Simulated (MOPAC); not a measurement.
# GaSiH4BrO (SMILES [SiH3][O][GaH][Br]): PM7-HH

What is the vertical ionisation energy of GaSiH4BrO at PM7-HH? 

The calculation is run with MOPAC 23.2.5.

2 further runs of the same task are left out: 1 that didn't finish, 1 set aside as unsound or not needed.

### Step 1. Starting point

GaSiH4BrO: 8 atoms, total charge 0, spin state singlet. As SMILES, `[SiH3][O][GaH][Br]`. Geometry: optimised at PM7-HH. This is one conformer, not always the lowest.

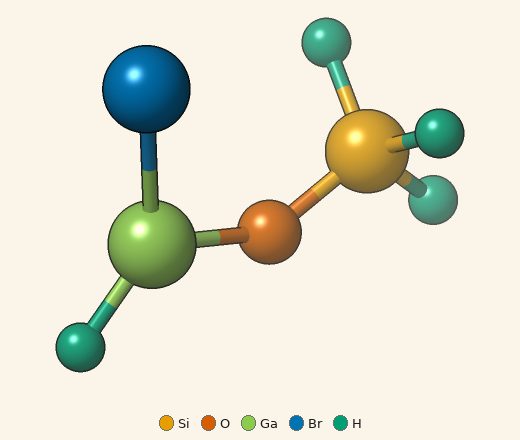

The structure, seen from a chosen angle (silicon amber, oxygen orange, gallium green, bromine blue, hydrogen teal).

### Step 2. Vibrational wavenumbers at PM7-HH

Input file brgah4osi.mop:

```
SINGLET CHARGE=0 FORCE THERMO PM7-HH AUX(PRECISION=6) THREADS=1
job BrGaH4OSi

Si     0.396771 +1     1.242700 +1    -0.078197 +1
O      0.497979 +1    -0.217437 +1     0.465839 +1
Ga    -0.305640 +1    -1.799114 +1     0.337177 +1
Br    -2.037189 +1    -1.563722 +1    -1.101400 +1
H      0.516733 +1     1.286157 +1    -1.533928 +1
H     -0.872918 +1     1.866993 +1     0.287189 +1
H      1.483004 +1     2.028475 +1     0.499807 +1
H      0.243398 +1    -2.956069 +1     1.138254 +1
```

Started as:

```console
mopac brgah4osi.mop
```

brgah4osi.out:

```text
MOPAC v23.2.5
PM7-HH CALCULATION RESULTS
[...]
           Empirical Formula: H4 O Si Ga Br  =     8 atoms
      MOLECULAR POINT GROUP   :   Cs
[...]
 DIPOLE           X         Y         Z       TOTAL
 POINT-CHG.     2.390    -0.493    -0.001     2.440
 HYBRID        -0.012    -0.319    -0.000     0.319
 SUM            2.378    -0.812    -0.002     2.513
          GRADIENT NORM =   0.02700
[...]
         ENERGY IS NOT MEANINGFULL. ZERO POINT ENERGY PRINTED
[...]
 FREQUENCY           -76.21         Si1 -- H 7         +33.4% (-99.9%)      0.0%
[...]
 FREQUENCY            68.97         Si1 -- Ga3         +23.0% (569.5%)      5.1%
[...]
 FREQUENCY          2301.50         Si1 -- H 7         +71.2% ( 85.4%)     99.6%
[...]
 FREQUENCY          2303.18         Si1 -- H 6         +49.7% ( 71.3%)     98.9%
[...]
 FREQUENCY          2332.01         Si1 -- H 5         +36.0% ( 59.0%)     98.2%
[...]
 FREQUENCY          2570.10         Ga3 -- H 8         +99.9% (100.0%)    100.0%
[...]
   TEMP. (K)   PARTITION FUNCTION   H.O.F.    ENTHALPY  HEAT CAPACITY ENTROPY
                                   KCAL/MOL   CAL/MOLE    CAL/K/MOL  CAL/K/MOL
 298.00  VIB.     0.1033D+03                  2763.0780    16.6306    18.4885
         ROT.     0.4535D+06                   888.2803     2.9808    28.8635
         INT.     0.4685D+08                  3651.3583    19.6114    47.3520
         TRA.     0.2689D+28                  1480.4672     4.9680    41.7483
         TOT.                     -120.895    5131.8255    24.5794    89.1003
 200.00  VIB.     0.2103D+02                  1344.8299    12.1472    12.7770
         ROT.     0.2493D+06                   596.1613     2.9808    27.6748
[...]
           FORCE CONSTANT IN CARTESIAN COORDINATES (Millidynes/A)
    ATOM   CHEMICAL       X               Y               Z
   NUMBER   SYMBOL  FORCE CONSTANT  FORCE CONSTANT  FORCE CONSTANT
      1      Si        6.855993        4.882062        4.817001
      2       O        7.494033        1.922882        0.417746
      3      Ga        6.760714        4.144505        0.521628
      4      Br        0.422691        2.159202        0.038961
      5       H        0.713808        0.873436        2.106602
      6       H        0.714738        0.876461        2.102647
      7       H        0.602599        2.793839        0.265657
      8       H        3.333751        0.705716        0.110107
[...]
 * JOB ENDED NORMALLY *
[...]
```

It took 0.3 s on 1 thread of Arm Neoverse N1, shared host.

### Step 3. The doublet cation: a single-point energy at PM7-HH

Input file run.mop:

```
pm7-hh uhf disp doublet 1scf charge=1 aux(precision=6) threads=1
BrGaH4OSi energy

Si     0.396771 +1     1.242700 +1    -0.078197 +1
O      0.497979 +1    -0.217437 +1     0.465839 +1
Ga    -0.305640 +1    -1.799114 +1     0.337177 +1
Br    -2.037189 +1    -1.563722 +1    -1.101400 +1
H      0.516733 +1     1.286157 +1    -1.533928 +1
H     -0.872918 +1     1.866993 +1     0.287189 +1
H      1.483004 +1     2.028475 +1     0.499807 +1
H      0.243398 +1    -2.956069 +1     1.138254 +1
```

Started as:

```console
mopac run.mop
```

run.out:

```text
MOPAC v23.2.5
PM7-HH CALCULATION RESULTS
[...]
           Empirical Formula: H4 O Si Ga Br  =     8 atoms
      MOLECULAR POINT GROUP   :   Cs
[...]
     SCF FIELD WAS ACHIEVED
[...]
                              SUM =        110.09901 KCAL/MOL = FINAL HEAT OF FORMATION
          TOTAL ENERGY            =       -726.33111 EV
          ELECTRONIC ENERGY       =      -1871.12420 EV
          CORE-CORE REPULSION     =       1144.79309 EV
          COSMO AREA              =        141.69 SQUARE ANGSTROMS
          COSMO VOLUME            =        135.80 CUBIC ANGSTROMS
          IONIZATION POTENTIAL    =         15.181987 EV
          ALPHA SOMO LUMO (EV)    =        -15.198 -5.064
          BETA  SOMO LUMO (EV)    =        -15.182 -9.560
          NO. OF ALPHA ELECTRONS  =         12
          NO. OF BETA  ELECTRONS  =         11
          MOLECULAR WEIGHT        =        197.7555         POINT GROUP:  Cs
[...]
                             CARTESIAN COORDINATES
   1   Si        0.396771000     1.242700000    -0.078197000
   2    O        0.497979000    -0.217437000     0.465839000
   3   Ga       -0.305640000    -1.799114000     0.337177000
   4   Br       -2.037189000    -1.563722000    -1.101400000
   5    H        0.516733000     1.286157000    -1.533928000
   6    H       -0.872918000     1.866993000     0.287189000
   7    H        1.483004000     2.028475000     0.499807000
   8    H        0.243398000    -2.956069000     1.138254000
           Empirical Formula: H4 O Si Ga Br  =     8 atoms
      MOLECULAR POINT GROUP   :   Cs
[...]
              NET ATOMIC CHARGES AND DIPOLE CONTRIBUTIONS
  ATOM NO.   TYPE          CHARGE      No. of ELECS.   s-Pop       p-Pop       d-Pop
    1         Si           0.191277        3.8087     0.90158     2.69516     0.21198
    2          O          -0.759165        6.7592     1.68329     5.07588
    3         Ga           0.674085        2.3259     1.19494     1.13098
    4         Br           0.532770        6.4672     1.91827     4.54640     0.00257
    5          H           0.039742        0.9603     0.96026
    6          H           0.040752        0.9592     0.95925
    7          H           0.093860        0.9061     0.90614
    8          H           0.186680        0.8133     0.81332
 DIPOLE           X         Y         Z       TOTAL
 POINT-CHG.    -2.866    -3.753    -1.059     4.839
 HYBRID         0.216     0.354     0.055     0.418
 SUM           -2.650    -3.399    -1.004     4.426
[...]
                    (S**2)  =    0.751662
[...]
 * JOB ENDED NORMALLY *
[...]
```

It took 0.14 s on 1 thread of Arm Neoverse N1, shared host.

### Step 4. Summary of results

At PM7-HH:

```
                                          quantity                 value
                  run 2, PM7-HH: heat of formation       -120.9 kcal/mol
         run 2, PM7-HH: lowest harmonic wavenumber  76i cm⁻¹ (imaginary)
        run 2, PM7-HH: highest harmonic wavenumber             2570 cm⁻¹
                      doublet cation: total energy          -26.69218 Eh
        doublet cation: HOMO energy (over α and β)             -15.18 eV
        doublet cation: LUMO energy (over α and β)              -9.56 eV
                 doublet cation: dispersion energy          -0.94 kJ/mol
                 doublet cation: heat of formation        110.1 kcal/mol
                              doublet cation: ⟨S²⟩                 0.752
vertical ionisation energy (to the doublet cation)             10.017 eV
```

**Reading.** The vertical ionisation energy comes to 10.02 eV (231 kcal/mol). 1 mode is imaginary (lowest 76i cm⁻¹): a first-order saddle point.
